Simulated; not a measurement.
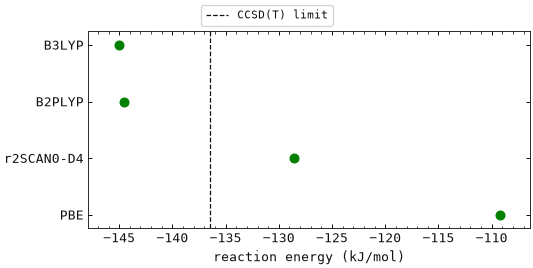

Electronic reaction energy of BSiPNH₇ (B[SiH](N)P) + AlNH₄ ([NH2][AlH2]) → AlBNH₅ (B[NH][AlH2]) + SiPNH₆ (N[SiH2]P) (SMILES in brackets) at several levels (functionals in def2-TZVPP unless a basis is named), isolated molecules at PBE0-D4 triple-zeta geometries, minima by their frequencies, no zero-point or thermal terms. The line is frozen-core CCSD(T) at the basis limit (MP2 extrapolated from triple and quadruple zeta, plus CCSD(T) less MP2 in a smaller set). B2PLYP holds a correlation term that converges slowly with the basis, so part of the distance to the limit is basis error. No dispersion term is added to B3LYP, B2PLYP and PBE.

What do zero-point energy and temperature add?

Zero-point change −1.6 kJ/mol; at 298.15 K and 1 bar the CCSD(T) limit plus thermal terms gives an enthalpy of reaction of −138.0 and a free energy of −143.7 kJ/mol (harmonic PBE0-D4 modes, ideal gas).

Give the values.

| level | kJ/mol | less CCSD(T) limit |
| --- | --- | --- |
| B3LYP | −145.1 | −8.6 |
| B2PLYP | −144.5 | −8.1 |
| r2SCAN0-D4 | −128.6 | 7.9 |
| PBE | −109.3 | 27.2 |
| CCSD(T) limit | −136.5 | 0.0 |
